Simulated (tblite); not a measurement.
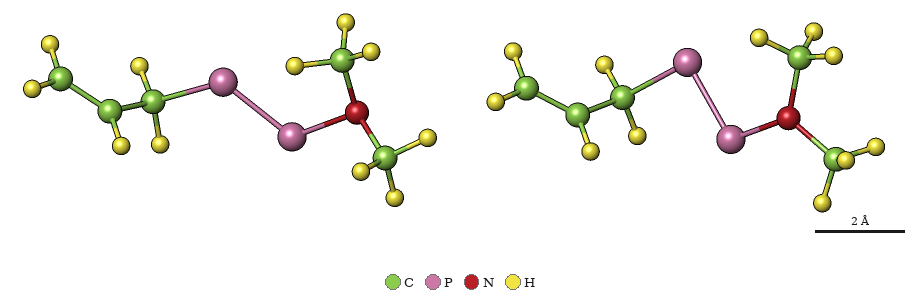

Two geometries of C₅H₁₁NP₂, drawn at one scale. One is the start of a relaxation, the other its converged end. The picture is a ball-and-stick view, seen at a tilt.

All numbers below come from GFN2-xTB geometry optimisation, gas phase in tblite. 

### Which one is relaxed?

The right one is the relaxed one. An H atom moves most after the best rigid fit: 1.03 Å. Largest moves by element: H 1.03 Å, N 0.80 Å, P 0.62 Å, C 0.25 Å. Among the contacts that change: N–P 1.792 → 1.675 Å, P–P 1.993 → 2.041 Å, C–H 1.133 → 1.094 Å, C–C 1.516 → 1.487 Å. Among the angles between lasting bonds that change: C–P–P 121.9° → 96.0°, P–N–C 108.5° → 123.3°, P–P–N 117.6° → 103.8°. Groups turn about C–P by about 25°. After 138 geometry steps the energy has fallen by 1.389 eV.
